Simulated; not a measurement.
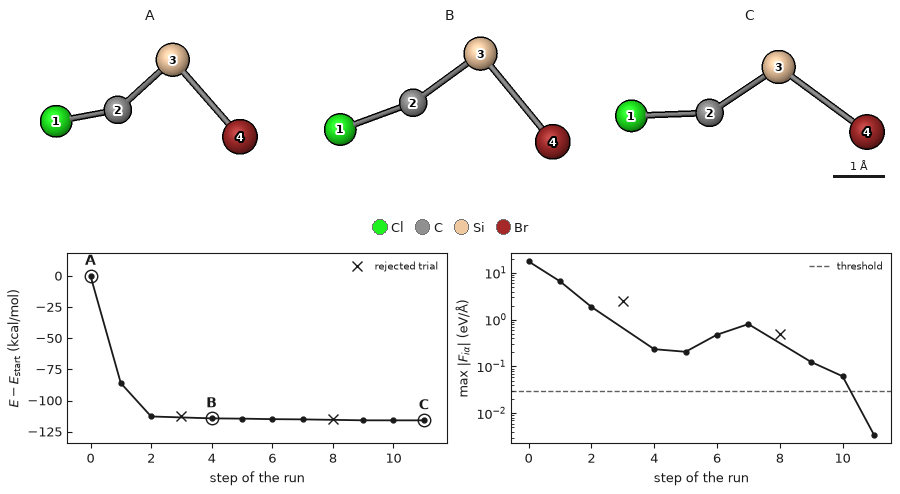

Frames of a relaxation of SiCBrCl, marked on the history of the run. The picture is a ball-and-stick view, seen at a tilt.



Method: RKS PBE-D4/def2-SVP.

Input
```yaml
crystal:
  periodic: [false, false, false]
  atoms:
    - {symbol: Cl, position_ang: [1.288221, -0.904296, 1.120305]}
    - {symbol: C, position_ang: [0.420056, -0.257852, 0.363633]}
    - {symbol: Si, position_ang: [-0.142076, 1.057512, -0.167311]}
    - {symbol: Br, position_ang: [-1.566201, 0.104636, -1.316627]}
basis:
  gaussian: {orbitals: def2-SVP}
hamiltonian: {xc: pbe, dispersion: d4}
relax: {f_tol: 0.03, max_steps: 250}
```

Run as
```bash
dft run in.yaml --threads 2 --pin off --events-out ev --progress --plain --max-ram 4352MiB
```

**Describe the path.**

Br4 moves most after the best rigid fit: 0.58 Å. Largest moves by element: Br 0.58 Å, Cl 0.53 Å, Si 0.19 Å, C 0.18 Å. Some distances before and after: C2–Br4 2.627 → 3.341 Å, Cl1–Si3 2.748 → 3.259 Å, Cl1–C2 1.321 → 1.649 Å, C2–Si3 1.526 → 1.721 Å. Bond angles that change, for instance: C2–Si3–Br4 92.9° → 113.9°. The energy falls by 115.9 kcal/mol in 9 accepted moves (11 points after the start). The largest force component goes from 18 to 0.0035 eV/Å. The line search rejected the trial steps at points 3, 8 of the run, counted from 0. From step 0 to 4: Cl1 moves most (0.37 Å), energy −114.3 kcal/mol. From step 4 to 11: Br4 moves most (0.36 Å), energy −1.59 kcal/mol.

Time and hardware: a run of the calculation behind this (4 atoms in its input) took 18 s (wall time) on 2 threads of Intel Xeon Platinum 8259CL. The host was shared, and the program was a development build.
